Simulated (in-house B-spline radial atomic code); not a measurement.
The Pu³⁷⁺ ion in the configuration [Kr] 4d10 4f11 (open shells shared over both j by 2j + 1). Theory: Dirac-Hartree-Fock, average of configuration, Fermi nucleus, basis-set limit (computed with an in-house B-spline radial code).

```
Z = 94
electrons = 57.0
configuration = [Kr] 4d10 4f11
hamiltonian = dirac
method = hf
spin_polarised = False
nucleus = fermi
rms_radius = 5.8948
mass_number = 244
atomic_mass = 244.064204401
speed_of_light = 137.035999084
```

Wanted: the large and small radial components of the 4d3/2 spinor.

The spinor has κ = 2: the large component has l = 2 and 1 radial node (r = 0.156 bohr), the small one has l = 1. The small component carries 0.34 % of the norm; ⟨r⟩ = 0.325 bohr and the eigenvalue is −2060 eV.

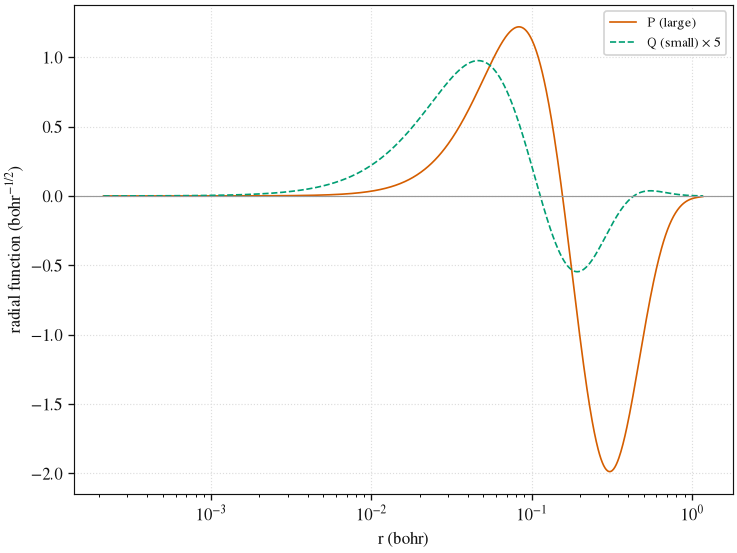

Run time: a run of the calculation behind this needed 1 s on one thread (processor not recorded).
